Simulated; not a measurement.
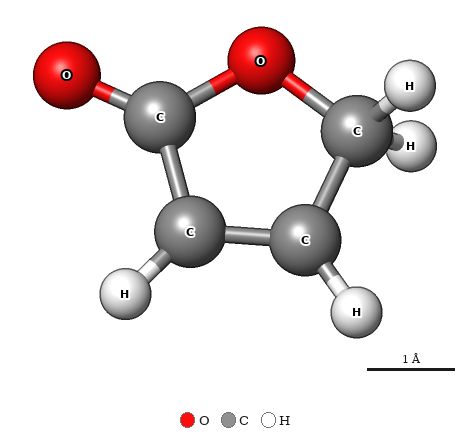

The input geometry (ball-and-stick view, seen at a tilt). Bond lengths as drawn: C–C 1.33 to 1.49 Å, C–H 1.08 to 1.10 Å and C–O 1.19 to 1.41 Å.

## Single-point calculation, with input and output: C₄H₄O₂

The run: single-point calculation of C₄H₄O₂ (2(5H)-Furanone), multiplicity 3. Method and program: BHLYP/cc-pVDZ, UKS.

The geometry is that of the parent species in another charge or spin state. The geometry comes from this level: PBE0-D4/def2-TZVP.

Input file:
```yaml
crystal:
  periodic: [false, false, false]
  atoms:
    - symbol: O
      position_ang: [-2.240770, -1.168810, 0.430560]
    - symbol: C
      position_ang: [-1.209930, -0.601370, 0.231550]
    - symbol: C
      position_ang: [0.145040, -1.143920, 0.010190]
    - symbol: C
      position_ang: [0.981050, -0.129340, -0.168510]
    - symbol: C
      position_ang: [0.218100, 1.145230, -0.074140]
    - symbol: O
      position_ang: [-1.119570, 0.760790, 0.173100]
    - symbol: H
      position_ang: [0.350090, -2.203360, 0.007250]
    - symbol: H
      position_ang: [2.045960, -0.171120, -0.354380]
    - symbol: H
      position_ang: [0.568510, 1.783140, 0.744840]
    - symbol: H
      position_ang: [0.261530, 1.728760, -1.000460]
basis:
  gaussian: {orbitals: cc-pVDZ}
total_charge: 0
magnetization: {spin_polarized: true, initial_magnetization: 2}
hamiltonian: {xc: {name: BHLYP}}
accuracy: high
output: {orbitals: {seedname: orbitals}}
```

Machine: 1 thread of Intel Xeon (Granite Rapids), 32 GiB of memory available, shared host.

Run as:
```bash
dft run molecule.yaml --threads 1 --pin off --max-ram 3480MiB --events-out events.jsonl --progress --plain --runs-dir runs
```

Log:
```
Functional definition: BHLYP
  name "BHLYP"
  parameter a = 0.5
  exchange = (1 - a)*b88_x + a*exact_x
  correlation = lyp_c
2457 factors; integrals over basis functions are off by at most 3.3e-9 eV
mean field evaluation 1: about -8293.6447 eV, gradient 3.1e1 eV
mean field evaluation 2: about -8294.7812 eV, gradient 3.0e1 eV
mean field evaluation 4: about -8298.2428 eV, gradient 2.8e0 eV
mean field evaluation 8: about -8298.5548 eV, gradient 3.4e-1 eV
mean field evaluation 16: about -8298.5617 eV, gradient 5.1e-3 eV
mean field evaluation 32: about -8298.5617 eV, gradient 9.0e-7 eV
mean field -8298.56173493 eV, -304.9665187917 hartree, gradient 4.0e-8 eV, S^2 2.024857; 2 other end points of the search recorded, 0 dependent functions left out
reference -8298.56175977 eV, -304.9665197044 hartree; 23, 21 occupied and 81, 83 virtual orbitals, 2457 factors
Total energy: -8298.56175977 eV, -304.9665197044 hartree
```

Summary:

```tsv
quantity	value
outcome	converged
total energy	−304.966520 hartree
basis functions	104
⟨S²⟩	2.025
SCF solution under orbital rotations	stable
HOMO (either spin)	−5.29 eV
LUMO (either spin)	−3.97 eV
wall time	15 s
peak memory	0.55 GiB
```
